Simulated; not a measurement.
**CH$_{6}$AlN: density, localisation and related maps**

The calculation's input:

```
crystal:
  periodic: [false, false, false]
  atoms:
    - { symbol: Al, position_ang: [-0.4783, -0.15834, -0.270488] }
    - { symbol: "N", position_ang: [-0.36387, -1.545794, 0.961946] }
    - { symbol: H, position_ang: [-1.752828, -0.812492, -0.807363] }
    - { symbol: C, position_ang: [0.672346, 1.393979, -0.57321] }
    - { symbol: H, position_ang: [-1.10642, -2.243441, 0.904919] }
    - { symbol: H, position_ang: [0.291998, -1.78292, 1.708762] }
    - { symbol: H, position_ang: [1.36554, 1.226827, -1.423171] }
    - { symbol: H, position_ang: [1.293179, 1.62442, 0.316055] }
    - { symbol: H, position_ang: [0.078056, 2.297761, -0.817449] }
magnetization:
  spin_polarized: true
basis:
  gaussian: { orbitals: def2-SVPD }
hamiltonian:
  xc: pbe
relax:
  f_tol: 0.03
  max_steps: 50
output:
  orbitals: {}
```

Run with:

```sh
dft run input.yaml --threads 4 --pin off --max-ram 5120MiB --backend cpu --events-out ev --progress --plain --runs-dir out
```

The fields are those of the run's last geometry, not of the input's.

All numbers below come from UKS PBE/def2-SVPD.

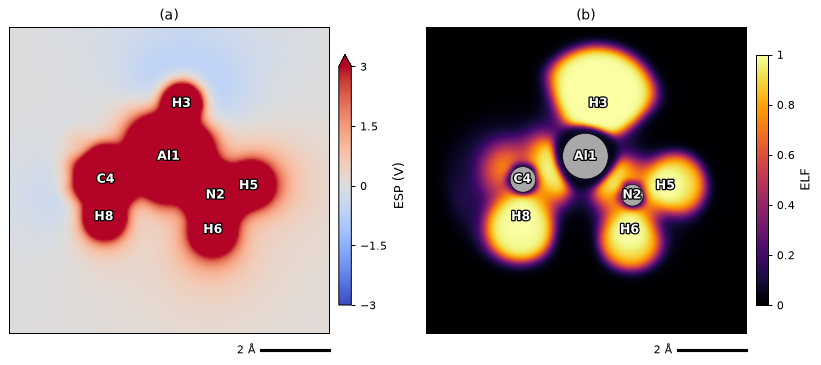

Figure 1. (a) electrostatic potential; (b) ELF on the plane of atoms N2, Al1 and H3. Grey discs cover the atomic cores in the ELF map.

> Interpret the plot.

Atoms in the plane: Al, N, H and C.
Al–N (1.80 Å): the ELF peaks at about 0.90 in the valence shell of N, 0.7 Å from its nucleus, and is about 0.60 at the midpoint.
C–Al (1.96 Å): the ELF peaks at about 0.95 between the atoms (a shared but strongly polarised pair).
N–H (1.02 Å): the ELF climbs to about 1 towards the hydrogen, as it does in any bond to H; a covalent bond by its length.
C–H (1.11 Å): the ELF climbs to about 1 towards the hydrogen (a covalent bond by its length).
Al–H (1.60 Å): the ELF climbs to about 1 towards the hydrogen.
In this plane, outside the dense part of the molecule, the potential is most negative (−0.6 V) near H3.

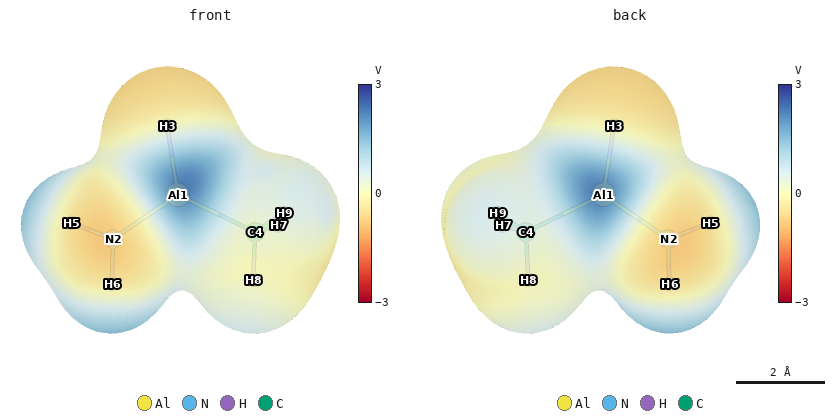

Figure 2. The electrostatic potential painted on the density surface at 0.002 e/bohr³, seen from the front and from behind; the colour scale runs from red (negative) to blue (positive).

> Which sites attract a positive test charge, and which a negative one?

A positive charge is drawn to the negative regions and a negative charge to the positive ones. The most negative region (about −0.8 V) lies over N2, the most positive (about +2.2 V) over Al1.

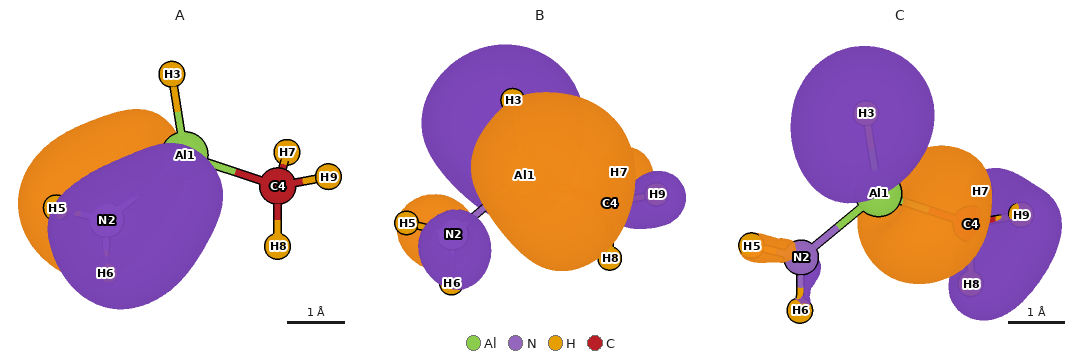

Figure 3. Three frontier orbitals at ±0.08 Å⁻³ᐟ² (orange and purple are the two phases), in no order.

> Which picture is the HOMO−1, the HOMO and the LUMO?

C is the HOMO−1 (−6.69 eV). Its weight (Hirshfeld) is mainly on C4 (about 35 %), Al1 (about 25 %) and H3 (about 25 %). A is the HOMO (−6.02 eV). It lies mainly on N2 (about 70 %) and Al1 (about 15 %); largely a lone pair of N2. B is the LUMO (−1.01 eV). It lies mainly on Al1 (about 70 %), N2 (about 10 %), H3 (about 5 %) and C4 (about 5 %).

> What is the HOMO–LUMO gap?

5.01 eV between the orbital energies.

The PBE/def2-SVPD relaxation behind this (9 atoms in its input) needed 31 s of wall time on 4 threads of Arm Neoverse N1, with a peak memory of 0.16 GiB. The host was shared, and the program was a development build.
